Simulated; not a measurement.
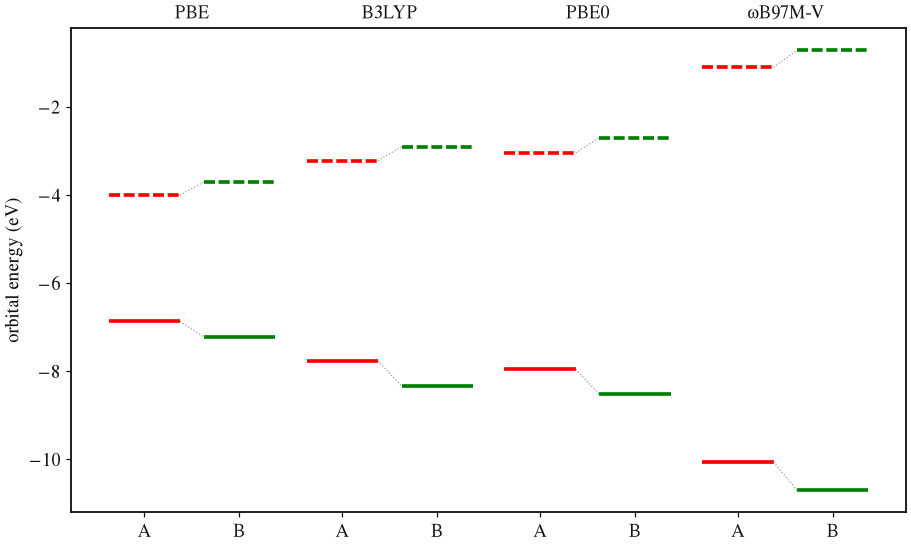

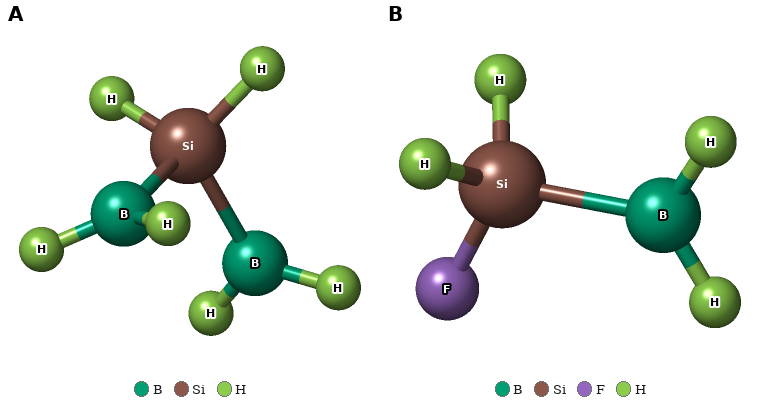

One change: A, B₂SiH₆ (SMILES B[SiH2]B), becomes B, BSiH₄F (SMILES B[SiH2]F). BH₂ on Si is replaced by F. HOMO (solid) and LUMO (dashed) computed in def2-TZVPP at PBE0-D4/def2-TZVP geometries, both minima by their frequencies, gas phase.

**What does the change do to HOMO and LUMO?**

PBE: the HOMO falls by 0.35 eV, the LUMO rises by 0.30 eV, and the separation goes from 2.86 to 3.51 eV. B3LYP: the HOMO falls by 0.57 eV, the LUMO rises by 0.32 eV, and the separation goes from 4.55 to 5.43 eV. PBE0: the HOMO falls by 0.56 eV, the LUMO rises by 0.35 eV, and the separation goes from 4.92 to 5.82 eV. ωB97M-V: the HOMO falls by 0.64 eV, the LUMO rises by 0.39 eV, and the separation goes from 8.96 to 10.00 eV.

**Do the functionals agree on the effect?**

They agree on the direction for both levels; the HOMO shift lies between −0.64 and −0.35 eV and the LUMO shift between 0.30 and 0.39 eV, while the separations themselves differ by up to 6.5 eV between functionals.
